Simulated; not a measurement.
## Run report: BaS, geometry relaxation (part 1 of 2)

- system: BaS (2 atoms in the cell)
- method: DFT, LDA, plane waves, PAW, no spin polarisation

The structure was built on a prototype by a generator; it need not be a known phase. Figures and captions count atoms from 1; the log counts them from 0 in places.

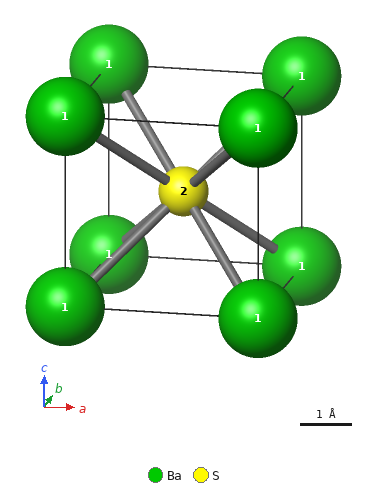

The structure as given in the input (ball-and-stick view of the cell of the calculation, seen slightly off an axis; atoms are numbered from 1 in the order of the input). An atom can appear more than once, as a periodic image. Near neighbours in the periodic cell (some may lie outside the picture): Ba has 8 S at 3.37 Å; S has 8 Ba at 3.37 Å.

### The input
```yaml
crystal:
  lattice:
    - [3.8903894762, 0.0, 0.0]
    - [0.0, 3.8903894762, 0.0]
    - [0.0, 0.0, 3.8903894762]
  atoms:
    - { symbol: Ba, position: [0.0, 0.0, 0.0] }
    - { symbol: S, position: [0.5, 0.5, 0.5] }
kpoints:
  mp_grid: { grid: [10, 10, 10] }
scf:
  occupations: { method: fermi_dirac, width: 0.05 }
hamiltonian:
  xc: lda
  pseudopotentials: { kind: paw }
output:
  forces: true
  stress: true
  write_density: true
  write_potential: true
  elf: true
  volumetric_format: npy
relax:
  f_tol: 0.005
  max_steps: 40
  cell: {}
```

Machine: 1 thread of Intel Xeon (Granite Rapids), 32 GiB of memory available, shared host.

Launched with:
```bash
dft run input.yaml --threads 1 --pin off --max-ram 2048MiB --backend cpu --events-out ev --progress --plain --runs-dir out
```

### What the program printed
```
Engine: dft, x86_64-unknown-linux-gnu
Pseudopotentials: kind: paw
Pseudopotential: Ba, paw, valence charge 10, recommended cutoff 420 eV (normal), Ba.paw
Pseudopotential: S, paw, valence charge 6, recommended cutoff 420 eV (normal), S.paw
Functional definition: SPW92
  exchange = slater_x
  correlation = pw_c
Crystal: 2 atoms, lattice volume = 58.882 Å³
Basis set: ecut = 420 eV, 1189 PW (Γ)
Bands: 12, of which v1, the nominal top of the filled ones, is band 8 counted from 1 (7 counted from 0)
Symmetry: 48 space group operations
Space group: Pm-3m (ITA 221), of the structure as read, at distance tolerance 3.9e-5 Å
k-points: 56 of 1000
Non-local potential: Ba, projectors of the file, l = 0: 3, l = 1: 2, l = 2: 2, l = 3: 2
Non-local potential: S, projectors of the file, l = 0: 2, l = 1: 2, l = 2: 2
PAW form: soft (Blöchl's): semilocal exchange-correlation on the pseudo side does not see the compensation charge
PAW frozen core: Ba, regenerated for the run's functional, and the local potential with it (the file was generated under x = pbe(κ = 0.804, μ = 0.2195149727645171), c = pbe(β = 0.06672455060314922))
PAW frozen core: S, regenerated for the run's functional, and the local potential with it (the file was generated under x = pbe(κ = 0.804, μ = 0.2195149727645171), c = pbe(β = 0.06672455060314922))
PAW one-centre angular grid: Ba, 194 points (default); XC on 64 Gauss nodes
PAW one-centre angular grid: S, 110 points (default); XC on 64 Gauss nodes
Initial density: superposition of atomic densities (neutral atoms: chi_scale 0, normalization atom), corrected by the library's trained network
Initial wavefunctions: pseudopotential atomic-orbital guess
Functional: x = slater, c = lda
SCF iter   1: F=—  HF=-6653.067886 eV  |F-HF|=—  |Δ(HF+E_count)|=         —  Δρ=4.89e-3  dr2=1.74e-2  ethr=1.77e-3  ⟨swp⟩=9.6  Hψ=5705  notcnv=0
preconditioner: auto → none  [insulator: Δε(μ)=1.323 eV  Ē_g=11.649 eV  σ=0.050 eV  W_gap=1.00  n_scr=6 (ndim 8)  ℏωp=18.1 eV  f_vac=0.000  D(μ)=0.00/eV (n_scr^D=0)  ε∞_Penn≈3.4]
SCF iter   2: F=—  HF=-6653.063742 eV  |F-HF|=—  |Δ(HF+E_count)|=   4.14e-3  Δρ=2.29e-3  dr2=2.23e-3  ethr=1.09e-4  ⟨swp⟩=3.1  Hψ=1639  notcnv=0
SCF iter   3: F=—  HF=-6653.063217 eV  |F-HF|=—  |Δ(HF+E_count)|=   5.25e-4  Δρ=1.12e-3  dr2=5.20e-4  ethr=1.39e-5  ⟨swp⟩=2.0  Hψ=913  notcnv=0
SCF iter   4: F=—  HF=-6653.063143 eV  |F-HF|=—  |Δ(HF+E_count)|=   7.36e-5  Δρ=4.81e-4  dr2=7.79e-5  ethr=3.25e-6  ⟨swp⟩=1.0  Hψ=672  notcnv=0
SCF iter   5: F=—  HF=-6653.063131 eV  |F-HF|=—  |Δ(HF+E_count)|=   1.26e-5  Δρ=1.16e-4  dr2=3.55e-6  ethr=4.87e-7  ⟨swp⟩=1.0  Hψ=674  notcnv=0
SCF iter   6: F=-6653.063130 eV  HF=-6653.063130 eV  |F-HF|=1.30e-8  |Δ(HF+E_count)|=   4.36e-7  Δρ=1.67e-5  dr2=7.46e-8  ethr=6.25e-10  ⟨swp⟩=6.8  Hψ=4393  notcnv=0
SCF 1 converged in 6 iterations: F = -6653.063130 eV  dr2 = 7.46e-8
  greatest PAW one-centre occupation: 0.956 electrons in one spin orbital (limit 2), on the Ba atom at site 0 (counted from 0), in its partial waves of l = 0
relax step   1: F+E_penalty+E_count = -6653.06313017 eV  Δ(F+E_penalty+E_count) = +0.000e0 eV  max|allowed force component| = 9.203e-31 eV/Å  Δτ_max = 0.0000 Å  P = -5.408 GPa  Ω = 58.882 Å³  (6 SCF iters, dr2 threshold 1.00e-7 eV, accepted)
Crystal: 2 atoms, lattice volume = 51.540 Å³
Basis set: ecut = 420 eV, 1021 PW (Γ)
Initial density: handed on by an earlier stage of this run
Initial wavefunctions: those handed on with the density
iter 1 solved again at ethr=1.63e-5 eV; its pass at ethr=3.10e-3 eV (dr2=2.61e-3 eV) is discarded
SCF iter   1: F=—  HF=-6653.195222 eV  |F-HF|=—  |Δ(HF+E_count)|=         —  Δρ=2.10e-3  dr2=2.64e-3  ethr=1.63e-5  ⟨swp⟩=2.2  Hψ=6480  notcnv=0
preconditioner: auto → none  [insulator: Δε(μ)=1.198 eV  Ē_g=12.003 eV  σ=0.050 eV  W_gap=1.00  n_scr=6 (ndim 8)  ℏωp=19.4 eV  f_vac=0.000  D(μ)=0.00/eV (n_scr^D=0)  ε∞_Penn≈3.6]
SCF iter   2: F=—  HF=-6653.194623 eV  |F-HF|=—  |Δ(HF+E_count)|=   5.99e-4  Δρ=1.14e-3  dr2=4.85e-4  ethr=1.63e-5  ⟨swp⟩=2.0  Hψ=1018  notcnv=0
SCF iter   3: F=—  HF=-6653.194534 eV  |F-HF|=—  |Δ(HF+E_count)|=   8.85e-5  Δρ=4.49e-4  dr2=8.84e-5  ethr=3.03e-6  ⟨swp⟩=2.0  Hψ=849  notcnv=0
SCF iter   4: F=—  HF=-6653.194521 eV  |F-HF|=—  |Δ(HF+E_count)|=   1.28e-5  Δρ=3.72e-5  dr2=4.35e-7  ethr=5.53e-7  ⟨swp⟩=2.2  Hψ=822  notcnv=0
SCF iter   5: F=-6653.194521 eV  HF=-6653.194522 eV  |F-HF|=6.62e-8  |Δ(HF+E_count)|=   2.11e-7  Δρ=8.19e-6  dr2=7.22e-8  ethr=1.25e-9  ⟨swp⟩=8.6  Hψ=4122  notcnv=0
SCF 2 converged in 5 iterations: F = -6653.194521 eV  dr2 = 7.22e-8
relax step   2: F+E_penalty+E_count = -6653.19452146 eV  Δ(F+E_penalty+E_count) = -1.314e-1 eV  max|allowed force component| = 3.123e-31 eV/Å  Δτ_max = 0.0000 Å  P = +0.412 GPa  Ω = 51.540 Å³  energy of the carried Pulay correction = +2.152e-4 eV  (5 SCF iters, dr2 threshold 2.00e-7 eV, accepted)
Crystal: 2 atoms, lattice volume = 51.999 Å³
iter 1 solved again at ethr=4.45e-8 eV; its pass at ethr=3.10e-3 eV (dr2=7.13e-6 eV) is discarded
SCF iter   1: F=—  HF=-6653.194958 eV  |F-HF|=—  |Δ(HF+E_count)|=         —  Δρ=1.34e-4  dr2=8.04e-6  ethr=4.45e-8  ⟨swp⟩=3.1  Hψ=6301  notcnv=0
preconditioner: auto → none  [insulator: Δε(μ)=1.262 eV  Ē_g=11.995 eV  σ=0.050 eV  W_gap=1.00  n_scr=6 (ndim 8)  ℏωp=19.3 eV  f_vac=0.000  D(μ)=0.00/eV (n_scr^D=0)  ε∞_Penn≈3.6]
SCF iter   2: F=—  HF=-6653.194956 eV  |F-HF|=—  |Δ(HF+E_count)|=   1.65e-6  Δρ=7.04e-5  dr2=1.62e-6  ethr=4.45e-8  ⟨swp⟩=2.0  Hψ=828  notcnv=0
SCF iter   3: F=—  HF=-6653.194956 eV  |F-HF|=—  |Δ(HF+E_count)|=   1.68e-7  Δρ=2.44e-5  dr2=5.16e-7  ethr=1.01e-8  ⟨swp⟩=2.0  Hψ=893  notcnv=0
SCF iter   4: F=-6653.194956 eV  HF=-6653.194956 eV  |F-HF|=1.16e-10  |Δ(HF+E_count)|=   1.37e-7  Δρ=2.41e-6  dr2=1.86e-9  ethr=1.25e-9  ⟨swp⟩=8.5  Hψ=3936  notcnv=0
SCF 3 converged in 4 iterations: F = -6653.194956 eV  dr2 = 1.86e-9
relax step   3: F+E_penalty+E_count = -6653.19495604 eV  Δ(F+E_penalty+E_count) = -4.346e-4 eV  max|allowed force component| = 3.451e-31 eV/Å  Δτ_max = 0.0000 Å  P = -0.094 GPa  Ω = 51.999 Å³  energy of the carried Pulay correction = +2.009e-4 eV  (4 SCF iters, dr2 threshold 2.00e-7 eV, accepted)
Crystal: 2 atoms, lattice volume = 51.913 Å³
iter 1 solved again at ethr=1.49e-9 eV; its pass at ethr=3.10e-3 eV (dr2=2.38e-7 eV) is discarded
SCF iter   1: F=—  HF=-6653.194984 eV  |F-HF|=—  |Δ(HF+E_count)|=         —  Δρ=2.49e-5  dr2=2.76e-7  ethr=1.49e-9  ⟨swp⟩=3.1  Hψ=6212  notcnv=0
preconditioner: auto → none  [insulator: Δε(μ)=1.256 eV  Ē_g=11.999 eV  σ=0.050 eV  W_gap=1.00  n_scr=6 (ndim 8)  ℏωp=19.3 eV  f_vac=0.000  D(μ)=0.00/eV (n_scr^D=0)  ε∞_Penn≈3.6]
SCF iter   2: F=—  HF=-6653.194984 eV  |F-HF|=—  |Δ(HF+E_count)|=   6.64e-8  Δρ=1.27e-5  dr2=5.33e-8  ethr=1.49e-9  ⟨swp⟩=2.0  Hψ=823  notcnv=0
SCF iter   3: F=-6653.194984 eV  HF=-6653.194984 eV  |F-HF|=1.63e-8  |Δ(HF+E_count)|=   7.19e-9  Δρ=4.45e-6  dr2=2.02e-8  ethr=1.39e-10  ⟨swp⟩=7.9  Hψ=3725  notcnv=0
SCF 4 converged in 3 iterations: F = -6653.194984 eV  dr2 = 2.02e-8
relax step   4: F+E_penalty+E_count = -6653.19498436 eV  Δ(F+E_penalty+E_count) = -2.833e-5 eV  max|allowed force component| = 4.109e-31 eV/Å  Δτ_max = 0.0000 Å  P = -0.001 GPa  Ω = 51.913 Å³  energy of the carried Pulay correction = +2.036e-4 eV  (3 SCF iters, dr2 threshold 2.23e-8 eV, accepted)
Initial wavefunctions: pseudopotential atomic-orbital guess (no wavefunctions were taken with the density)
iter 1 solved again at ethr=3.41e-6 eV; its pass at ethr=3.10e-3 eV (dr2=5.46e-4 eV) is discarded
SCF iter   1: F=—  HF=-6653.194791 eV  |F-HF|=—  |Δ(HF+E_count)|=         —  Δρ=5.23e-5  dr2=1.56e-7  ethr=3.41e-6  ⟨swp⟩=2.2  Hψ=6942  notcnv=0
eigensolver tolerance schedule: the retry pair's looser diagonalisation over-reported the residual by 3487.98 of it (diagonalisation noise at an unbounded share of the residual, at the tolerance the schedule requests for it); recorded, not acted on — ethr = c·dr2/N_el stays at c = 1.0e-1
SCF iter   2: F=—  HF=-6653.194793 eV  |F-HF|=—  |Δ(HF+E_count)|=   1.80e-6  Δρ=2.56e-5  dr2=3.43e-8  ethr=9.78e-10  ⟨swp⟩=2.2  Hψ=1108  notcnv=0
SCF iter   3: F=—  HF=-6653.194793 eV  |F-HF|=—  |Δ(HF+E_count)|=   5.86e-8  Δρ=3.96e-6  dr2=4.91e-9  ethr=2.14e-10  ⟨swp⟩=2.4  Hψ=957  notcnv=0
SCF iter   4: F=—  HF=-6653.194793 eV  |F-HF|=—  |Δ(HF+E_count)|=  5.57e-10  Δρ=5.75e-7  dr2=2.83e-10  ethr=3.07e-11  ⟨swp⟩=2.0  Hψ=884  notcnv=0
SCF iter   5: F=—  HF=-6653.194793 eV  |F-HF|=—  |Δ(HF+E_count)|=  7.00e-11  Δρ=3.71e-7  dr2=9.42e-11  ethr=1.77e-12  ⟨swp⟩=1.5  Hψ=768  notcnv=0
SCF iter   6: F=-6653.194793 eV  HF=-6653.194793 eV  |F-HF|=7.28e-12  |Δ(HF+E_count)|=  3.18e-11  Δρ=1.00e-7  dr2=7.48e-12  ethr=1.00e-12  ⟨swp⟩=4.1  Hψ=3217  notcnv=0
SCF 5 converged in 6 iterations: F = -6653.194793 eV  dr2 = 7.48e-12
relax step   5: F+E_penalty+E_count = -6653.19479304 eV  Δ(F+E_penalty+E_count) = +1.913e-4 eV  max|allowed force component| = 1.481e-30 eV/Å  Δτ_max = 0.0000 Å  P = -0.001 GPa  Ω = 51.913 Å³  stress off target by 9.11e-4 GPa  SCF on the basis re-selected at this cell (its energy is not comparable with the rows above)  (6 SCF iters)
```

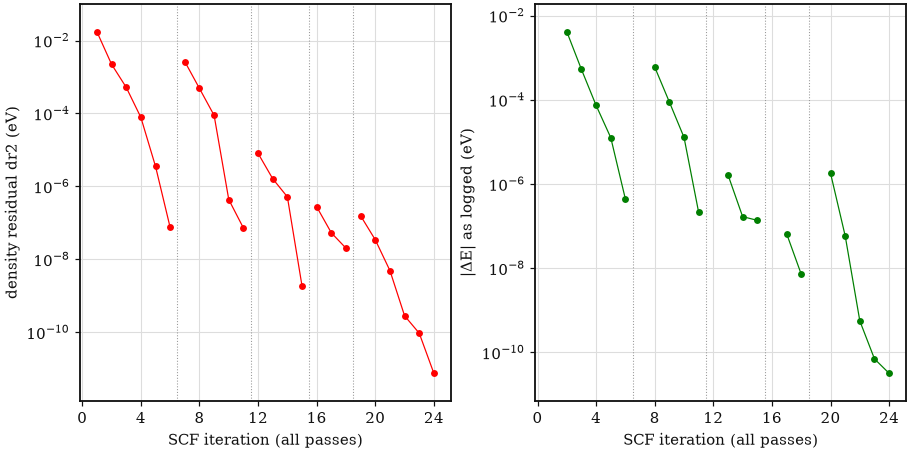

Convergence of the self-consistent field: density residual dr2 and size of the energy change against the SCF iteration. The dotted lines part the SCF passes of the relaxation: geometry steps, rejected trials and re-solves on a re-selected basis. The 5 passes take 3 to 6 iterations each, 24 in all.

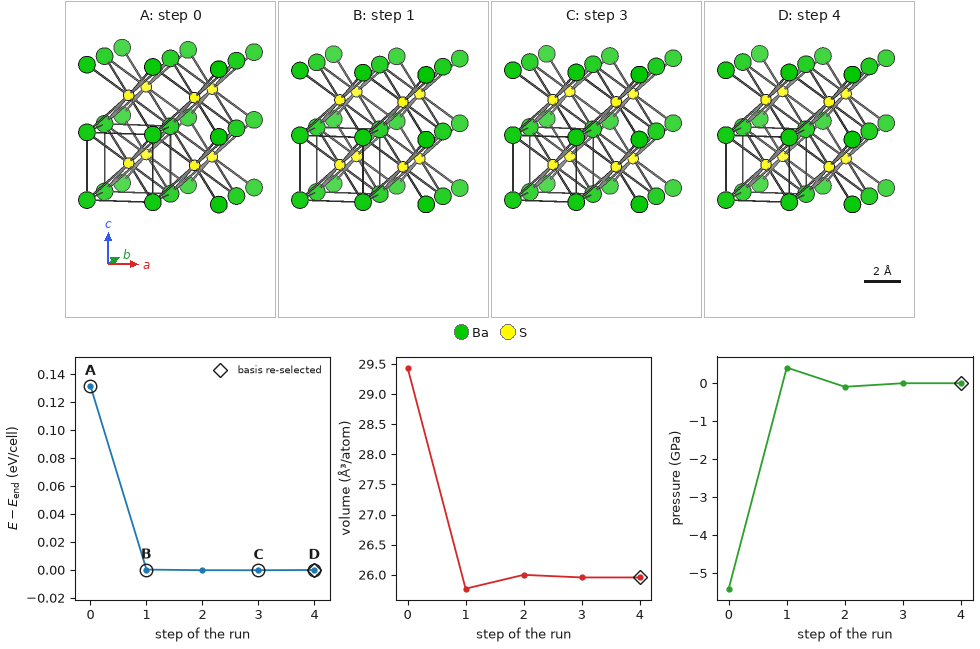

Frames of the relaxation (ball-and-stick view of the cell of the calculation, repeated 2 × 2 × 2, seen slightly off an axis) above the curves, on which the letters mark them (the first geometry is step 0 here and step 1 in the log).

The run behind this (2 atoms in its input) needed 6.2 s of wall time on one thread of Intel Xeon 6975P-C (Granite Rapids). The machine was shared, and the program was a development build.
